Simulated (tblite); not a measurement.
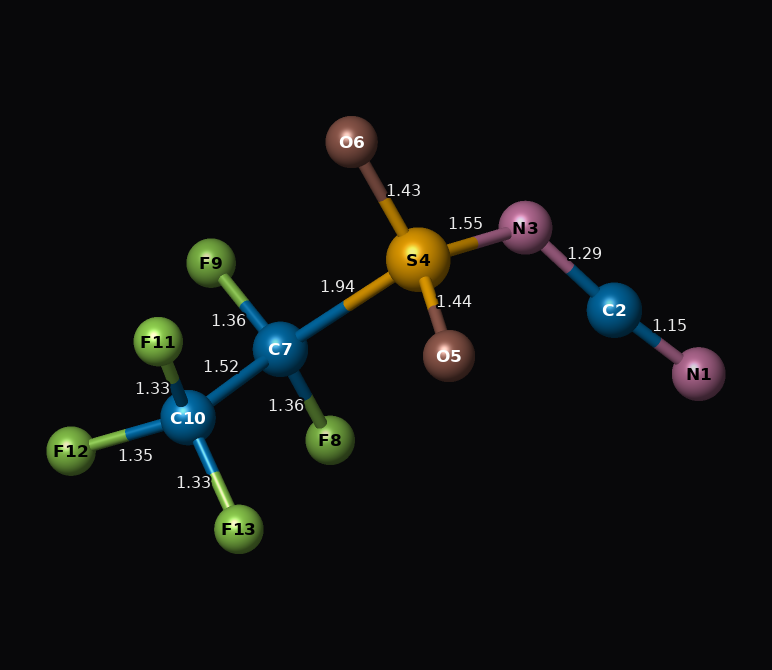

Bond lengths are marked in Å; every bond is drawn as one stick. Charge −1, singlet. Computed geometry: GFN2-xTB optimisation. A GFN2-xTB frequency run at this geometry shows a minimum.

Assign a bond order to each marked bond.

Answer. N1–C2 triple; C2–N3 single; N3–S4 single; S4–O5 double; S4–O6 double; S4–C7 single; C7–F8 single; C7–F9 single; C7–C10 single; C10–F11 single; C10–F12 single; C10–F13 single. This is one Lewis structure.

Write the SMILES.

Answer. N#C[N-]S(=O)(=O)C(F)(F)C(F)(F)F
